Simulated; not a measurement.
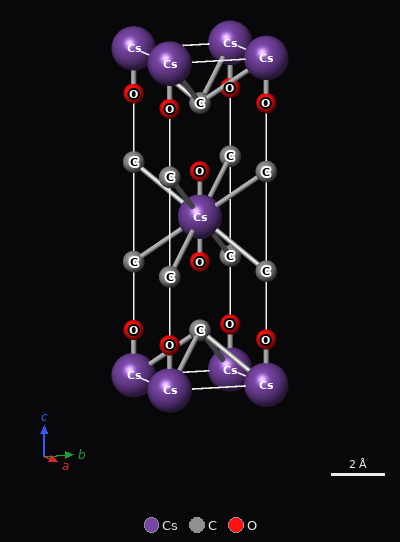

The input geometry (ball-and-stick view of the cell 2 times as large as that of the calculation, set on its symmetry axes, seen slightly off an axis). An atom can appear more than once, as a periodic image.

CsC2O2: single-point calculation

The run: single-point calculation of CsC2O2 (I4/mmm, 5 atoms in the cell). Method and program: DFT PBEsol, scalar-relativistic, plane waves, PAW, spin-polarised.

The structure was made by swapping elements on the sites of another compound; it need not be a known phase. It belongs to a series of runs on one base structure; here: Sc2BC2 type (I4/mmm, No. 139). Figures and captions count atoms from 1; the log counts them from 0 in places.

What the program printed
```
basis.fft_grid_basis auto: the FFT boxes are laid along the combinations [[1, 0, 1], [0, 1, 1], [0, 0, 1]] of the cell's own vectors, 3.960, 3.960 and 6.945 Å long. The dense box has 27×27×48 points. Along the cell's own vectors, as sized, it would have 48×48×48, 3.16 times as many. Of the 16 symmetry operations that the crystal satisfies within crystal.symmetry.tolerance (time reversal apart; of a slab, those that keep its plane) the dense box along the cell's own vectors carries 16, and the one as laid loses 12 of those. basis.fft_grid_basis: typed keeps the cell's own vectors: state it where this run's energies or levels are differenced outside the engine with another run's, or held beside a run that keeps those vectors.
Engine: dft, aarch64-unknown-linux-gnu
Pseudopotentials: kind: paw
Pseudopotential: Cs, paw, valence charge 9, recommended cutoff 420 eV (normal), Cs.paw
Pseudopotential: C, paw, valence charge 4, recommended cutoff 420 eV (normal), C.paw
Pseudopotential: O, paw, valence charge 6, recommended cutoff 420 eV (normal), O.paw
Functional definition: PBEsol
  exchange = pbesol_x
  correlation = pbesol_c
Crystal: 5 atoms, lattice volume = 99.666 Å³
Basis set: ecut = 420 eV, 1961 PW (Γ), FFT grids on a1+a3, a2+a3, a3, exchange–correlation on 54×54×96 points (8 copies of the dense FFT grid, shifted against one another)
Bands: 22, of which v1, the nominal top of the filled ones, is band 15 counted from 1 (14 counted from 0)
Symmetry: 16 space group operations
Space group: I4/mmm (ITA 139), of the structure as read, at distance tolerance 4.6e-5 Å
Magnetic group: BNS 139.531 (UNI 1191), of the structure as read, at distance tolerance 4.6e-5 Å
k-points: 30 of 216
Non-local potential: Cs, projectors of the file, l = 0: 3, l = 1: 2, l = 2: 2, l = 3: 2
Non-local potential: C, projectors of the file, l = 0: 2, l = 1: 2, l = 2: 1
Non-local potential: O, projectors of the file, l = 0: 2, l = 1: 2, l = 2: 1
PAW form: soft (Blöchl's): semilocal exchange-correlation on the pseudo side does not see the compensation charge
PAW frozen core: Cs, regenerated for the run's functional, and the local potential with it (the file was generated under x = pbe(κ = 0.804, μ = 0.2195149727645171), c = pbe(β = 0.06672455060314922))
PAW frozen core: C, regenerated for the run's functional, and the local potential with it (the file was generated under x = pbe(κ = 0.804, μ = 0.2195149727645171), c = pbe(β = 0.06672455060314922))
PAW frozen core: O, regenerated for the run's functional, and the local potential with it (the file was generated under x = pbe(κ = 0.804, μ = 0.2195149727645171), c = pbe(β = 0.06672455060314922))
PAW one-centre angular grid: Cs, 194 points (default); XC on 64 Gauss nodes
PAW one-centre angular grid: C, 110 points (default); XC on 64 Gauss nodes
PAW one-centre angular grid: O, 110 points (default); XC on 64 Gauss nodes
Initial density: superposition of atomic densities (chi_scale 0.1, normalization cell, long waves kept (reshape's long-wave potential 0.08 eV rms))
Starting moments: Σ|m| = 4 μB on 4 of 5 sites
Initial wavefunctions: pseudopotential atomic-orbital guess
Functional: x = pbesol(κ = 0.804, μ = 0.12345679012345678), c = pbesol(β = 0.046)
SCF iter   1: F=—  HF=-7179.555537 eV  |F-HF|=—  |Δ(HF+E_count)|=         —  Δρ=5.14e-2 (↑3.71e-2 ↓5.14e-2)  dr2=9.09e0  dr2_m=1.00e0  M=2.720 μB ∫|m|=2.757 μB  β_m=0.30  ethr=3.10e-3  ⟨swp⟩=8.1  Hψ=8139  notcnv=0
preconditioner: auto → Kerker (q_TF=auto, 2.221 Å⁻¹)  [metal: Δε(μ)=0.016 eV  Ē_g=8.710 eV  σ=0.100 eV  W_gap=0.09  n_scr=20 (ndim 8)  ℏωp=18.6 eV  f_vac=0.001  D(μ)=5.11/eV (n_scr^D=50)]
spin=Collinear: Kerker preconditioning applied to the charge; magnetization (m = ρ↑ − ρ↓) channel mixes plain (no charge-response kernel on spin).
SCF iter   2: F=—  HF=-7178.695787 eV  |F-HF|=—  |Δ(HF+E_count)|=   8.60e-1  Δρ=3.38e-2 (↑3.03e-2 ↓3.38e-2)  dr2=4.14e0  dr2_m=6.17e-1  M=2.913 μB ∫|m|=2.938 μB  β_m=0.30  ethr=3.10e-3  ⟨swp⟩=2.3  Hψ=2384  notcnv=0  defer=79
SCF iter   3: F=—  HF=-7178.083827 eV  |F-HF|=—  |Δ(HF+E_count)|=   6.12e-1  Δρ=3.22e-2 (↑3.22e-2 ↓1.71e-2)  dr2=1.00e0  dr2_m=5.07e-1  M=2.983 μB ∫|m|=3.014 μB  β_m=0.30  ethr=3.10e-3  ⟨swp⟩=2.9  Hψ=2416  notcnv=0  defer=77
SCF iter   4: F=—  HF=-7178.176273 eV  |F-HF|=—  |Δ(HF+E_count)|=   9.24e-2  Δρ=3.34e-2 (↑7.92e-3 ↓3.34e-2)  dr2=1.36e0  dr2_m=2.87e-1  M=2.999 μB ∫|m|=3.025 μB  β_m=0.30  ethr=3.10e-3  ⟨swp⟩=2.6  Hψ=2647  notcnv=0  defer=89
SCF iter   5: F=—  HF=-7178.124698 eV  |F-HF|=—  |Δ(HF+E_count)|=   5.16e-2  Δρ=2.83e-2 (↑2.83e-2 ↓1.13e-2)  dr2=5.98e-1  dr2_m=3.33e-1  M=3.000 μB ∫|m|=3.127 μB  β_m=0.30  ethr=3.10e-3  ⟨swp⟩=2.5  Hψ=2484  notcnv=0  defer=89
SCF iter   6: F=—  HF=-7178.112868 eV  |F-HF|=—  |Δ(HF+E_count)|=   1.18e-2  Δρ=1.84e-2 (↑6.40e-3 ↓1.84e-2)  dr2=2.56e-1  dr2_m=1.27e-1  M=3.000 μB ∫|m|=3.073 μB  β_m=0.30  ethr=2.06e-3  ⟨swp⟩=2.1  Hψ=2174  notcnv=0  defer=90
SCF iter   7: F=—  HF=-7178.140252 eV  |F-HF|=—  |Δ(HF+E_count)|=   2.74e-2  Δρ=1.80e-2 (↑1.80e-2 ↓8.72e-3)  dr2=1.45e-1  dr2_m=1.57e-1  M=3.000 μB ∫|m|=3.286 μB  β_m=0.30  ethr=8.83e-4  ⟨swp⟩=2.3  Hψ=2198  notcnv=0  defer=92
SCF iter   8: F=—  HF=-7178.170833 eV  |F-HF|=—  |Δ(HF+E_count)|=   3.06e-2  Δρ=1.16e-2 (↑1.16e-2 ↓8.58e-3)  dr2=1.43e-2  dr2_m=9.29e-2  M=3.000 μB ∫|m|=3.330 μB  β_m=0.30  ethr=4.99e-4  ⟨swp⟩=1.9  Hψ=1921  notcnv=0  defer=92
SCF iter   9: F=—  HF=-7178.195486 eV  |F-HF|=—  |Δ(HF+E_count)|=   2.47e-2  Δρ=1.05e-2 (↑1.05e-2 ↓6.83e-3)  dr2=2.09e-2  dr2_m=6.82e-2  M=3.000 μB ∫|m|=3.420 μB  β_m=0.30  ethr=4.93e-5  ⟨swp⟩=1.6  Hψ=1531  notcnv=0  defer=92
SCF iter  10: F=—  HF=-7178.211121 eV  |F-HF|=—  |Δ(HF+E_count)|=   1.56e-2  Δρ=7.30e-3 (↑4.58e-3 ↓7.30e-3)  dr2=1.32e-2  dr2_m=3.18e-2  M=3.000 μB ∫|m|=3.411 μB  β_m=0.30  ethr=4.93e-5  ⟨swp⟩=2.0  Hψ=2004  notcnv=0  defer=92
Mixer restart at iter 10: flushing history
spin-set hold released at iteration 10 (site moments contracting): the magnetisation degrees of freedom join the quasi-Newton model from the next iteration; the mixer history was flushed
SCF iter  11: F=—  HF=-7178.219061 eV  |F-HF|=—  |Δ(HF+E_count)|=   7.94e-3  Δρ=6.12e-3 (↑6.12e-3 ↓5.09e-3)  dr2=1.36e-3  dr2_m=2.85e-2  M=3.000 μB ∫|m|=3.498 μB  β_m=0.65  ethr=4.55e-5  ⟨swp⟩=1.9  Hψ=1844  notcnv=0  defer=88
SCF iter  12: F=—  HF=-7178.232991 eV  |F-HF|=—  |Δ(HF+E_count)|=   1.39e-2  Δρ=3.63e-3 (↑3.48e-3 ↓3.63e-3)  dr2=4.04e-4  dr2_m=1.14e-2  M=3.000 μB ∫|m|=3.590 μB  β_m=0.75  ethr=4.67e-6  ⟨swp⟩=2.6  Hψ=2126  notcnv=0  defer=90
SCF iter  13: F=—  HF=-7178.241392 eV  |F-HF|=—  |Δ(HF+E_count)|=   8.40e-3  Δρ=1.25e-3 (↑1.25e-3 ↓2.22e-4)  dr2=2.42e-3  dr2_m=3.03e-4  M=3.000 μB ∫|m|=3.738 μB  β_m=0.78  ethr=1.39e-6  ⟨swp⟩=3.4  Hψ=2767  notcnv=0  defer=90
SCF iter  14: F=—  HF=-7178.241184 eV  |F-HF|=—  |Δ(HF+E_count)|=   2.08e-4  Δρ=2.32e-4 (↑2.32e-4 ↓1.22e-4)  dr2=2.26e-5  dr2_m=2.23e-5  M=3.000 μB ∫|m|=3.736 μB  β_m=0.89  ethr=1.39e-6  ⟨swp⟩=2.3  Hψ=2296  notcnv=0  defer=90
SCF iter  15: F=—  HF=-7178.241241 eV  |F-HF|=—  |Δ(HF+E_count)|=   5.69e-5  Δρ=1.10e-4 (↑1.10e-4 ↓1.75e-5)  dr2=7.95e-6  dr2_m=3.01e-6  M=3.000 μB ∫|m|=3.735 μB  β_m=0.95  ethr=7.79e-8  ⟨swp⟩=2.0  Hψ=1885  notcnv=0  defer=90
SCF iter  16: F=—  HF=-7178.241243 eV  |F-HF|=—  |Δ(HF+E_count)|=   2.39e-6  Δρ=1.98e-5 (↑1.98e-5 ↓1.39e-5)  dr2=5.07e-7  dr2_m=1.23e-7  M=3.000 μB ∫|m|=3.736 μB  β_m=0.97  ethr=2.74e-8  ⟨swp⟩=2.1  Hψ=1891  notcnv=0  defer=90
iter 17 did not close the SCF: its close was put off for a magnetic moment that had not settled (scf_convergence_deferred on its scf_iter line)
SCF iter  17: F=-7178.241243 eV  HF=-7178.241243 eV  |F-HF|=9.70e-9  |Δ(HF+E_count)|=   6.19e-8  Δρ=6.13e-6 (↑6.13e-6 ↓2.17e-6)  dr2=2.78e-8  dr2_m=1.03e-8  M=3.000 μB ∫|m|=3.735 μB  β_m=0.99  ethr=3.45e-10  ⟨swp⟩=6.4  Hψ=6300  notcnv=0
SCF iter  18: F=-7178.241243 eV  HF=-7178.241243 eV  |F-HF|=2.95e-9  |Δ(HF+E_count)|=   2.56e-8  Δρ=1.40e-6 (↑1.40e-6 ↓7.97e-7)  dr2=7.31e-9  dr2_m=3.69e-10  M=3.000 μB ∫|m|=3.735 μB  ethr=9.59e-11  ⟨swp⟩=2.0  Hψ=3952  notcnv=0
SCF 1 converged in 18 iterations: F = -7178.241243 eV  dr2 = 7.31e-9
  greatest PAW one-centre occupation: 0.923 electrons in one spin orbital (limit 2), on the Cs atom at site 0 (counted from 0), in its partial waves of l = 0
```

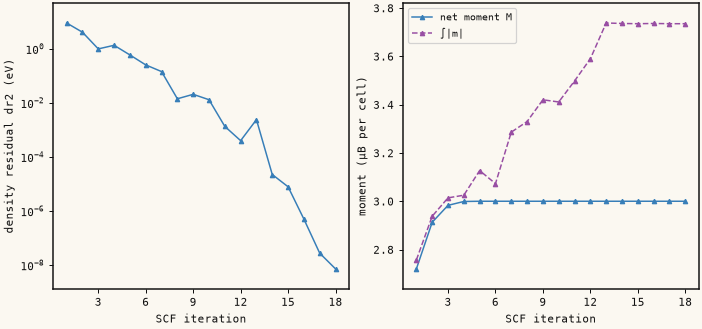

Convergence of the self-consistent field: density residual dr2 and magnetic moment against the SCF iteration. The residual comes down, with one marked jump up, by a factor of about 6, at step 13. The net moment goes from 2.7 to 3.0 μB per cell.

```
SCF converged after 18 iterations
Magnetization: 3.0000 μB (16.0000 up, 13.0000 down)
Absolute magnetization: 3.7362 μB (∫|ρ↑−ρ↓|, with the PAW one-centre terms)
Spin contamination: 0.1928 ħ² per cell (⟨S²⟩ above its minimum at these occupations)
Per-site moments (μB) at R_I (Å): [(0.012842847754495882, 0.7243475339649645), (1.3107283575069526, 1.0980030691827052), (1.310728357506952, 1.0980030691827052), (-0.1565624471302332, 0.7243475339649649), (-0.15656244713023312, 0.7243475339649645)]
Free energy (F): -7178.241243 eV
Harris-Foulkes:  -7178.241243 eV  (|F-HF|=2.95e-9)
Internal energy: -7178.213757 eV  (E = F + TS)
E sigma→0 (E₀):  -7178.227500 eV
Entropy (-TS):   -0.027486 eV (-5.497 meV/atom)
Fermi energy:    2.790248 eV
--- Per-component energies (eV) ---
  E_band       = -137.332883
  E_kinetic    = 643.429353
  E_local      = -1451.025588  (includes V_loc(G=0)·N_el)
  E_nonlocal   = 190.282857
  E_hartree    = 500.006503
  E_xc         = -404.250400
  E_vxc        = -419.202499  (∫ρ·V_xc dr)
  E_paw        = -5474.987463  (= ΣΔE_a)
  E_vpaw       = -100.836033  (= ΣTr[D̂ρ^β])
  E_aug_tail   = 0.004742  (compensation charges beyond the density's cutoff)
  E_ewald      = -1181.930697
  E_core_change = 0.256937  (= ΣΔE_core)
  E_smearing   = -0.027486  (= −TS)
  E_closure    = 0.000000  (closes the sum)
  Σ components = -7178.241243   (vs F -7178.241243, Δ=0.00e0)
--- Forces (eV/Å), atoms counted from 1 ---
  atom   1  Cs     0.00000000     0.00000000    -0.00000000
  atom   2  C      0.00000000    -0.00000000    -0.22932078
  atom   3  C      0.00000000    -0.00000000     0.22932078
  atom   4  O      0.00000000     0.00000000     7.99649227
  atom   5  O      0.00000000     0.00000000    -7.99649227
  max |Σ_I F_I| component: 8.88e-16 eV/Å
--- Stress (GPa, compression-positive) ---
       -6.692228       0.000000      -0.000000
        0.000000      -6.692228      -0.000000
        0.000000       0.000000      41.571999
  P = ⅓ Tr σ = 9.3958 GPa (93.958 kbar)
--- Band table (eV; the first three rows and the last of 60) ---
  k-point 0 ↑: bands = ["-20.8223", "-17.1618", "-11.6152", "-6.5616", "-6.1181", "-4.9805", "-4.9805", "-4.3301", "-0.3193", "-0.3193", "0.5429", "1.6145", "1.7968", "1.7968", "2.5052", "3.2497", "3.2497", "3.2727", "3.2727", "7.2034", "7.6856", "8.9561"]
  k-point 1 ↑: bands = ["-20.7906", "-17.1485", "-11.5674", "-6.7714", "-6.1918", "-5.2157", "-4.8281", "-4.3280", "-0.5331", "0.1093", "0.4682", "1.4942", "1.6555", "2.2619", "2.3674", "2.6188", "2.8505", "3.2161", "3.2561", "7.8565", "8.2524", "9.6060"]
  k-point 2 ↑: bands = ["-20.7286", "-17.1242", "-11.4732", "-6.7316", "-6.2156", "-5.6420", "-5.1398", "-4.3045", "-0.9335", "-0.1913", "0.3337", "1.2455", "1.3852", "2.2818", "2.5037", "2.7714", "2.9069", "3.2530", "3.2759", "8.0154", "9.2120", "10.7713"]
  k-point 29 ↓: bands = ["-20.8789", "-17.3912", "-11.7306", "-5.1328", "-4.9834", "-4.9834", "-4.0182", "-3.6466", "-0.2174", "-0.2174", "0.4069", "1.5402", "1.5402", "4.6622", "4.6827", "5.0251", "5.0251", "5.3047", "5.3047", "7.3072", "7.3937", "9.6801"]
--- Löwdin populations: 5 sites ---
  site symbol       q [e]    m [muB]
     0     Cs      7.1767     0.0303
     1      C      3.9574     1.6680
     2      C      3.9574     1.6680
     3      O      6.7334    -0.1953
     4      O      6.7334    -0.1953
  spilling = 0.015232 (of n_electrons = 29.000000)
```

File populations.tsv
```
# site	symbol	l	j	q_up	q_dn
# orbitals = lowdin
# n_electrons = 29.000000
# spilling = 0.015232
0	Cs	0_5S	-	0.943152	0.943838
0	Cs	0_6S	-	0.178476	0.171759
0	Cs	1_5P	-	2.481882	2.457616
1	C	0_2S	-	0.968461	0.951132
1	C	1_2P	-	1.844217	0.193566
2	C	0_2S	-	0.968461	0.951132
2	C	1_2P	-	1.844217	0.193566
3	O	0_2S	-	0.951635	0.939336
3	O	1_2P	-	2.317436	2.524992
4	O	0_2S	-	0.951635	0.939336
4	O	1_2P	-	2.317436	2.524992
```

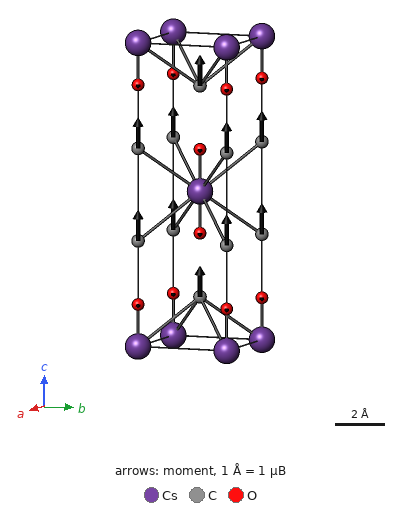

Magnetic moments of the sites as black arrows (ball-and-stick view of the cell 2 times as large as that of the calculation, set on its symmetry axes, seen slightly off an axis); small moments hardly show. The run is collinear, so the axis drawn is arbitrary. Site moments: C2, C3 (1.31 μB); O4, O5 (−0.16 μB). They are counted near the atoms and needn't add up to the moment of the cell. Atoms are counted from 1 in the order of the input.

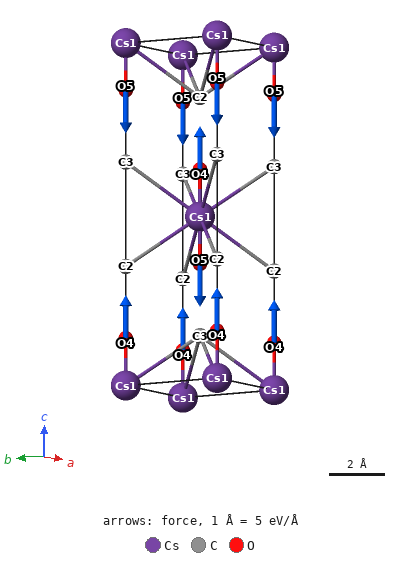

Forces on the atoms as blue arrows (ball-and-stick view of the cell 2 times as large as that of the calculation, set on its symmetry axes, seen at an oblique angle; atoms are numbered from 1 in the order of the input); the smallest are left out. The largest act on O4, O5 (8.00 eV/Å). The geometry is not a stationary point of this energy.

The run was set up as follows.

The input
```yaml
crystal:
  lattice:
    - [-1.98010688, 1.98010688, 6.3549291464]
    - [1.98010688, -1.98010688, 6.3549291464]
    - [1.98010688, 1.98010688, -6.3549291464]
  atoms:
    - { symbol: Cs, position: [0.0, 0.0, 0.0] }
    - { symbol: C, position: [0.34759, 0.34759, 0.0], spin: 1.0 }
    - { symbol: C, position: [0.65241, 0.65241, 0.0], spin: 1.0 }
    - { symbol: O, position: [0.13816, 0.13816, 0.0], spin: 1.0 }
    - { symbol: O, position: [0.86184, 0.86184, 0.0], spin: 1.0 }
basis:
  ecutwfc: 420
kpoints:
  mp_grid: { grid: [6, 6, 6] }
hamiltonian:
  xc: pbesol
scf:
  occupations: { method: gaussian, width: 0.1 }
  lower_state_search: "off"
output:
  forces: true
  stress: true
  eigenvalues: true
  populations: true
magnetization:
  spin_polarized: true
```

Launched with:
```bash
dft run input.yaml --threads 1 --pin off --max-ram 2560MiB --backend cpu --events-out ev --progress --plain --runs-dir out
```

Key numbers

| quantity | value |
| --- | --- |
| outcome | converged |
| space group (tolerance 0.01 Å) | I4/mmm (139) |
| electrons treated | 29 |
| free energy | −7178.2412 eV |
| Fermi energy | 2.790 eV |
| gap on the k-point mesh | none (metallic) |
| net moment of the cell | 3.00 μB |
| integrated absolute moment | 3.74 μB |
| pressure | 9.40 GPa |
| largest force (length of the vector) | 7.996 eV/Å |
| hardware | 1 thread of Arm Neoverse V2, 24 GiB of memory available, shared host |
| wall time | 18 s |
| peak memory | 0.41 GiB |
